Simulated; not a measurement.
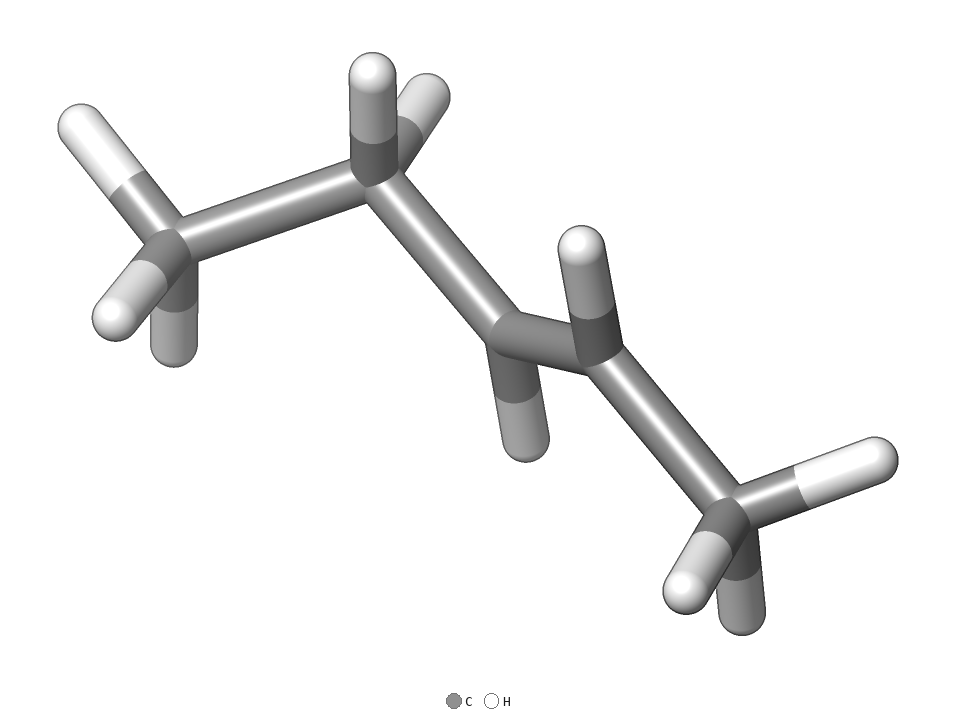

Starting geometry of the run.

Input:

```yaml
crystal:
  periodic: [false, false, false]
  atoms:
    - {symbol: C, position_ang: [-0.861416, -2.126382, 1.144981]}
    - {symbol: C, position_ang: [0.070618, -1.198869, 0.444296]}
    - {symbol: C, position_ang: [-0.295721, -0.153685, -0.287239]}
    - {symbol: C, position_ang: [0.637256, 0.782145, -0.980783]}
    - {symbol: C, position_ang: [0.497948, 2.218915, -0.490206]}
    - {symbol: H, position_ang: [-1.902548, -1.834066, 0.993744]}
    - {symbol: H, position_ang: [-0.666031, -2.146151, 2.222012]}
    - {symbol: H, position_ang: [-0.741275, -3.154162, 0.787091]}
    - {symbol: H, position_ang: [1.134776, -1.410626, 0.547451]}
    - {symbol: H, position_ang: [-1.359566, 0.064704, -0.390101]}
    - {symbol: H, position_ang: [0.441519, 0.756074, -2.060026]}
    - {symbol: H, position_ang: [1.666905, 0.437428, -0.843575]}
    - {symbol: H, position_ang: [-0.523829, 2.583420, -0.626705]}
    - {symbol: H, position_ang: [1.166407, 2.889953, -1.034761]}
    - {symbol: H, position_ang: [0.734966, 2.291312, 0.573818]}
basis:
  gaussian: {orbitals: def2-SVP}
hamiltonian: {xc: {name: BLYP}}
md: {timestep: 1 fs, n_steps: 30, ensemble: nve, temperature: 1500, initial_velocities: maxwell_boltzmann, seed: 570}
```

It was started with:

```sh
dft run in.yaml --threads 4 --pin off --events-out ev --progress --plain --max-ram 10444MiB
```

What the program printed (its end):

```
mean field -5338.77424066 eV, -196.1963345930 hartree, gradient 2.9e-5 eV, S^2 0.000000; 1 other end points of the search recorded, 0 dependent functions left out
the calculation of the forces begins
reference -5338.77457124 eV, -196.1963467416 hartree; 20, 20 occupied and 100, 100 virtual orbitals, 1370 factors
md step    30: t =    30.00 fs  T =   500.5 K  F+E_penalty+E_count = -5338.77424066 eV  E_kin = 0.841057 eV  conserved = -5337.93318328 eV  (31 SCF iters)
Total energy: -5338.77457124 eV, -196.1963467416 hartree
Atom 0 at    -0.808370    -2.155288     1.269668 Å, force    -3.626653     1.035469    -0.545917 eV/Å
Atom 1 at     0.020513    -1.279556     0.317836 Å, force     1.525127    -0.849219    -0.101805 eV/Å
Atom 2 at    -0.336832    -0.140889    -0.371640 Å, force    -0.786688    -0.719051     0.896937 eV/Å
Atom 3 at     0.699369     0.790792    -0.975738 Å, force    -0.053565     0.978727     0.533515 eV/Å
Atom 4 at     0.453463     2.275414    -0.506225 Å, force     1.967891     0.099005     1.744938 eV/Å
Atom 5 at    -1.930917    -1.524058     1.223948 Å, force     2.328098    -2.279474     0.204860 eV/Å
Atom 6 at    -0.614933    -2.164753     2.358166 Å, force     0.787166     0.834431     0.158119 eV/Å
Atom 7 at    -0.905392    -3.326448     1.173495 Å, force     0.005609     1.773930    -0.943939 eV/Å
Atom 8 at     1.121902    -1.652342     0.170838 Å, force    -1.442878     0.738133     0.289712 eV/Å
Atom 9 at    -1.421412     0.266227    -0.326001 Å, force     1.296968    -0.681561    -0.034213 eV/Å
Atom 10 at     0.972550     0.665440    -2.046577 Å, force    -0.539938     0.071089    -0.154924 eV/Å
Atom 11 at     1.655079     0.660056    -0.429062 Å, force     0.099879    -0.676171    -0.267757 eV/Å
Atom 12 at    -0.414987     2.922743    -0.622948 Å, force    -0.841205    -0.119556    -1.372195 eV/Å
Atom 13 at     1.431358     2.889832    -0.838998 Å, force    -1.851525    -0.858674     1.128050 eV/Å
Atom 14 at     0.302846     2.118332     0.663675 Å, force     1.131712     0.652924    -1.535380 eV/Å
Dipole moment:     0.050373    -0.006428     0.054934 e Å
```

The calculation finished and met its thresholds.

Timing: the run behind this (15 atoms in its input) took 21 s (wall time) on 4 threads of Intel Xeon 6975P-C. The host was shared with other jobs. The program was a development build.
